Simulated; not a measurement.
# C$_{2}$H$_{8}$GaN: what the fields show

The calculation's input:

```
crystal:
  periodic: [false, false, false]
  atoms:
    - {symbol: C, position_ang: [-0.160692, 1.313162, -0.466279]}
    - {symbol: C, position_ang: [0.733161, -0.197001, 1.179441]}
    - {symbol: Ga, position_ang: [-0.751433, -1.464847, -0.935947]}
    - {symbol: "N", position_ang: [-0.027519, -0.053647, -0.034352]}
    - {symbol: H, position_ang: [-0.747067, 1.376970, -1.395145]}
    - {symbol: H, position_ang: [-0.668772, 1.938699, 0.294976]}
    - {symbol: H, position_ang: [0.824824, 1.782986, -0.658536]}
    - {symbol: H, position_ang: [0.270656, 0.352950, 2.023585]}
    - {symbol: H, position_ang: [1.763699, 0.196467, 1.069327]}
    - {symbol: H, position_ang: [0.810011, -1.254624, 1.473083]}
    - {symbol: H, position_ang: [-1.544105, -1.114052, -2.236934]}
    - {symbol: H, position_ang: [-0.502763, -2.877054, -0.313209]}
basis:
  gaussian: {orbitals: def2-TZVPD}
hamiltonian: {xc: pbe0}
output: {forces: true, orbitals: {seedname: orbitals}}
```

Launched as:

```sh
dft run input.yaml --threads 2 --pin off --max-ram 5220MiB --events-out events.jsonl --progress --plain --runs-dir runs
```

Geometry: PBE0-D4/def2-SVP.

Level of theory: isolated molecule in a Gaussian basis; Kohn-Sham density functional theory, functional PBE0.

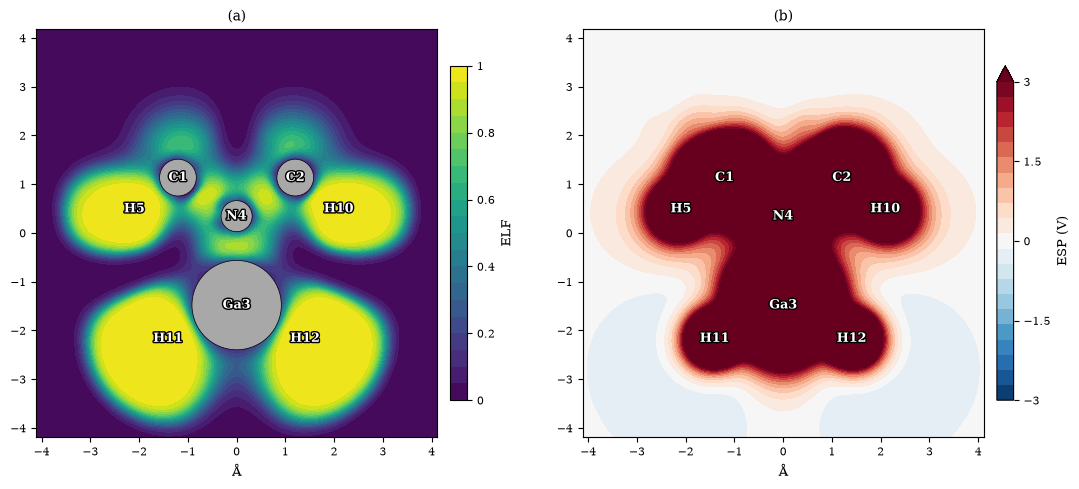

Figure 1. (a) ELF; (b) electrostatic potential on the plane of atoms C1, N4 and Ga3. Grey discs cover the atomic cores in the ELF map.

**Describe what can be read from this map.**

The plane passes through C, Ga, N and H nuclei. C–N (1.44 Å): the ELF peaks at about 0.90 between the atoms; localised, covalent bonding. Ga–N (1.82 Å): the ELF peaks at about 0.85 in the valence shell of N, 0.6 Å from its nucleus, and is about 0.35 at the midpoint. C–H (1.10 Å): the ELF climbs to about 1 towards the hydrogen, as it does in any bond to H (an ordinary covalent bond to hydrogen). Ga–H (1.56 Å): the ELF climbs to about 1 towards the hydrogen. In this plane, outside the dense part of the molecule, the potential is most negative (−0.3 V) near H11 and H12.

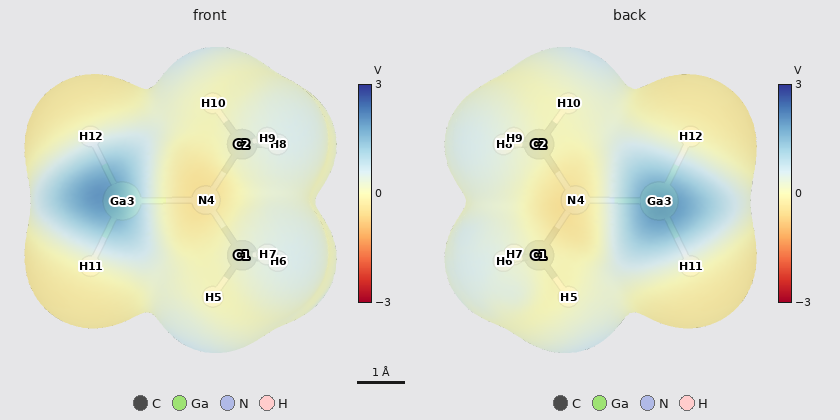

Figure 2. The molecular electrostatic potential painted on the density surface at 0.002 e/bohr³, seen from the front and from behind; red is negative and blue positive.

**Describe the electrostatic potential map.**

The most negative region (about −0.5 V, or −12 kcal/mol for a unit charge) lies over N4, the most positive (about +1.9 V, or +44 kcal/mol for a unit charge) over Ga3.

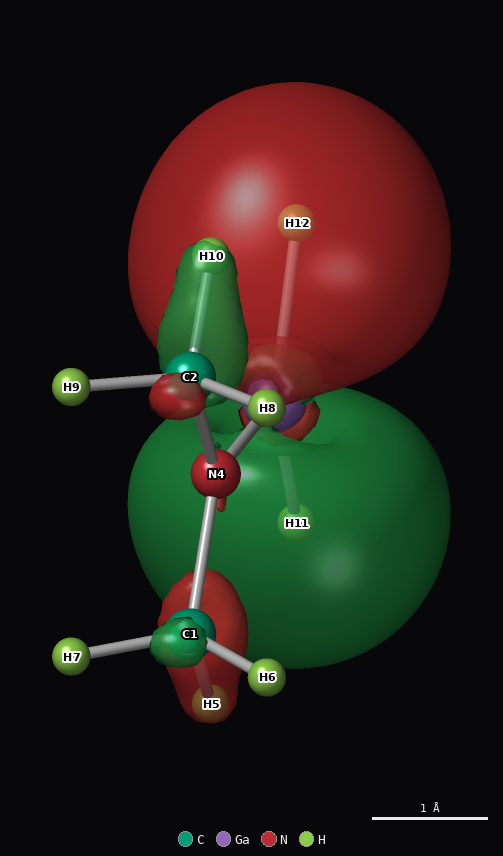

Figure 3. The HOMO−1 at ±0.08 Å⁻³ᐟ² (green and red are the two phases), seen at an oblique angle.

**What is the character of this orbital?**

Its weight (Hirshfeld) is mainly on Ga3 (about 35 %), H12 (about 30 %) and H11 (about 30 %). Its energy is −8.47 eV.

Cost: the run behind this (12 atoms in its input) took 9.6 s on 2 threads of Arm Neoverse V1. The host was shared, and the program was a development build.
